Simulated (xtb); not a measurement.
**C2H10BNSi (SMILES NBCC[SiH3]): GFN0-xTB**

Aim: the energy change on altering one bond length of C2H10BNSi at GFN0-xTB, from 2 runs. 

Program for the calculation: xtb 6.7.1.

16 further runs of the same task are left out: 16 set aside as unsound or not needed.

## (1) The system as given

The species is C2H10BNSi (15 atoms), meant as a singlet with charge 0. SMILES: `NBCC[SiH3]`. The coordinates come from a GFN2-xTB relaxation. This is one conformer, not always the lowest.

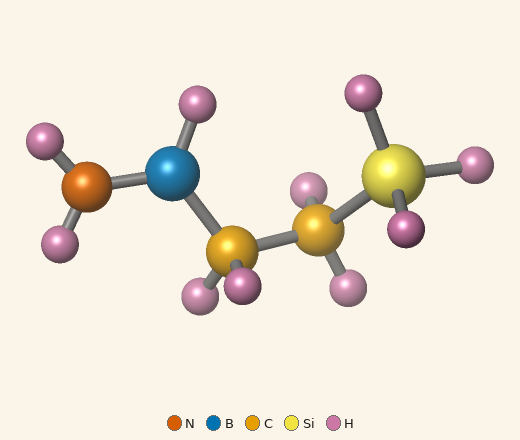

The structure, seen from a chosen angle (nitrogen orange, boron blue, carbon amber, silicon yellow, hydrogen pink).

## (2) Energy and forces at GFN0-xTB

input.xyz reads:

```xyz
15
start
N     -1.289630    -1.925150     1.425840
B     -0.960380    -0.829480     0.650860
C      0.529150    -0.684020     0.112800
C      0.707280     0.257980    -1.084580
Si     0.487450     2.098190    -0.675660
H     -2.202170    -2.086910     1.816770
H     -0.633170    -2.649490     1.668370
H     -1.799680    -0.043920     0.420110
H      0.925270    -1.669820    -0.156620
H      1.166220    -0.329680     0.930460
H      0.008910    -0.033190    -1.872150
H      1.709580     0.119100    -1.502770
H      1.432100     2.476500     0.382210
H     -0.870090     2.418090    -0.235810
H      0.789180     2.881780    -1.879840
```

The run is started by

```
$ xtb --grad --gfn0 --json -- input.xyz > run.log
```

Log:

```text
* xtb version 6.7.1
[...]
[WARNING] Please study the warnings concerning your input carefully
-1- prog_main_parseArguments: The use of '--gfn0' is discouraged, please use '--gfn 0' next time
########################################################################
[...]
          :  # basis functions                  46          :
[...]
          :  # electrons                        30          :
[...]
 Zeroth order Hamiltonian       ...        0 min,  0.000 sec (  9.247%)
[...]
         ::                     SUMMARY                     ::
         :::::::::::::::::::::::::::::::::::::::::::::::::::::
         :: total energy             -15.939760410075 Eh    ::
         :: gradient norm              0.023073725702 Eh/a0 ::
         :: HOMO-LUMO gap              5.519655886549 eV    ::
         ::.................................................::
         :: H0 energy                -16.031956165416 Eh    ::
         :: repulsion energy           0.225279922287 Eh    ::
         :: electrostat energy        -0.108494307461 Eh    ::
         :: -> Gsolv                   0.000000000000 Eh    ::
         ::    -> Gsasa                0.000000000000 Eh    ::
         ::    -> Gshift               0.000000000000 Eh    ::
         :: dispersion energy         -0.003893456080 Eh    ::
         :: short-range corr.         -0.020696403404 Eh    ::
         :: add. restraining           0.000000000000 Eh    ::
         :: total charge              -0.000000000000 e     ::
         :::::::::::::::::::::::::::::::::::::::::::::::::::::
[...]
        15        2.0000           -0.4329107             -11.7801 (HOMO)
        16                         -0.2300671              -6.2604 (LUMO)
[...]
     #   Z          covCN         q      C6AA      α(0)
     1   7 N        2.561    -1.103    56.269    11.229
     2   5 B        2.677     0.102    33.966     9.538
     3   6 C        3.731    -0.031    23.730     7.036
     4   6 C        3.698    -0.471    35.074     8.568
     5  14 Si       3.639     0.507   137.515    21.706
     6   1 H        0.860     0.391     0.496     1.104
     7   1 H        0.860     0.388     0.501     1.109
     8   1 H        0.938     0.097     1.808     2.103
     9   1 H        0.924     0.086     1.922     2.168
    10   1 H        0.924     0.071     2.070     2.250
    11   1 H        0.924     0.143     1.437     1.874
    12   1 H        0.924     0.131     1.529     1.934
    13   1 H        0.917    -0.101     5.610     3.705
    14   1 H        0.919    -0.104     5.696     3.733
[...]
          | TOTAL ENERGY              -15.939760410075 Eh   |
          | GRADIENT NORM               0.023073725702 Eh/α |
          | HOMO-LUMO GAP               5.519655886549 eV   |
           -------------------------------------------------
[...]
```

Standard error:

```text
normal termination of xtb
```

Run time: 0.03 s. Hardware: 1 thread of Intel Xeon Platinum 8488C (Sapphire Rapids), shared host.

## (3) The distorted shape

geom.xyz reads:

```xyz
15

N     -0.83332900    -1.84426400     1.23036200
B     -0.50407900    -0.74859400     0.45538200
C      0.98545100    -0.60313400    -0.08267800
C      1.16358100     0.33886600    -1.28005800
Si     0.94375100     2.17907600    -0.87113800
H     -2.20217000    -2.08691000     1.81677000
H     -0.17686900    -2.56860400     1.47289200
H     -1.34337900     0.03696600     0.22463200
H      1.38157100    -1.58893400    -0.35209800
H      1.62252100    -0.24879400     0.73498200
H      0.46521100     0.04769600    -2.06762800
H      2.16588100     0.19998600    -1.69824800
H      1.88840100     2.55738600     0.18673200
H     -0.41378900     2.49897600    -0.43128800
H      1.24548100     2.96266600    -2.07531800
```

The run is started by

```
$ xtb geom.xyz --uhf 0 --json --grad --gfn 0 > xtb.out 2> xtb.err
```

Log:

```text
* xtb version 6.7.1
[...]
          :  # basis functions                  46          :
[...]
          :  # electrons                        30          :
[...]
 Zeroth order Hamiltonian       ...        0 min,  0.000 sec (  9.572%)
[...]
         ::                     SUMMARY                     ::
         :::::::::::::::::::::::::::::::::::::::::::::::::::::
         :: total energy             -15.874741283654 Eh    ::
         :: gradient norm              0.096357155853 Eh/a0 ::
         :: HOMO-LUMO gap              3.359970661230 eV    ::
         ::.................................................::
         :: H0 energy                -15.937256350439 Eh    ::
         :: repulsion energy           0.203886636773 Eh    ::
         :: electrostat energy        -0.114627995960 Eh    ::
         :: -> Gsolv                   0.000000000000 Eh    ::
         ::    -> Gsasa                0.000000000000 Eh    ::
         ::    -> Gshift               0.000000000000 Eh    ::
         :: dispersion energy         -0.004003999346 Eh    ::
         :: short-range corr.         -0.022739574682 Eh    ::
         :: add. restraining           0.000000000000 Eh    ::
         :: total charge               0.000000000000 e     ::
         :::::::::::::::::::::::::::::::::::::::::::::::::::::
[...]
        15        2.0000           -0.4328832             -11.7794 (HOMO)
        16                         -0.3094066              -8.4194 (LUMO)
[...]
     #   Z          covCN         q      C6AA      α(0)
     1   7 N        1.828    -1.010    55.872    11.117
     2   5 B        2.677     0.121    33.479     9.469
     3   6 C        3.731    -0.043    23.978     7.073
     4   6 C        3.698    -0.469    34.991     8.558
     5  14 Si       3.639     0.506   137.519    21.706
     6   1 H        0.127     0.229     2.387     2.823
     7   1 H        0.860     0.420     0.444     1.044
     8   1 H        0.938     0.107     1.725     2.053
     9   1 H        0.924     0.088     1.897     2.154
    10   1 H        0.924     0.075     2.030     2.228
    11   1 H        0.924     0.146     1.422     1.865
    12   1 H        0.924     0.133     1.513     1.924
    13   1 H        0.917    -0.098     5.508     3.671
    14   1 H        0.919    -0.101     5.587     3.697
[...]
          | TOTAL ENERGY              -15.874741283654 Eh   |
          | GRADIENT NORM               0.096357155853 Eh/α |
          | HOMO-LUMO GAP               3.359970661230 eV   |
           -------------------------------------------------
[...]
```

Standard error:

```text
normal termination of xtb
```

It took 0.03 s on 1 thread of Intel Xeon Platinum 8488C (Sapphire Rapids), shared host.

## (4) Results

At GFN0-xTB:

| quantity | value |
| --- | --- |
| first shape: total energy | -15.93976 Eh |
| first shape: dipole moment | 2.65 D |
| first shape: HOMO energy | -11.78 eV |
| first shape: LUMO energy | -6.26 eV |
| first shape: HOMO–LUMO gap | 5.52 eV |
| first shape: dispersion energy | -10.22 kJ/mol |
| first shape: largest force on an atom | 0.623 eV/Å |
| first shape: mean polarisability (D4 model) | 81.8 bohr³ |
| distorted shape: total energy | -15.87474 Eh |
| distorted shape: dipole moment | 2.36 D |
| distorted shape: HOMO energy | -11.78 eV |
| distorted shape: LUMO energy | -8.42 eV |
| distorted shape: HOMO–LUMO gap | 3.36 eV |
| distorted shape: dispersion energy | -10.51 kJ/mol |
| distorted shape: largest force on an atom | 4.083 eV/Å |
| distorted shape: mean polarisability (D4 model) | 83.1 bohr³ |
| energy change with the N1–H6 bond stretched from 1.006 to 1.509 Å | 1.769 eV |

What this shows: With the N1–H6 bond stretched from 1.006 to 1.509 Å the energy rises by 1.77 eV (41 kcal/mol). The first shape isn't relaxed at this level, so the change isn't measured from a minimum. The largest force (first shape) is 0.62 eV/Å: the shape isn't a stationary point for this species at this level.
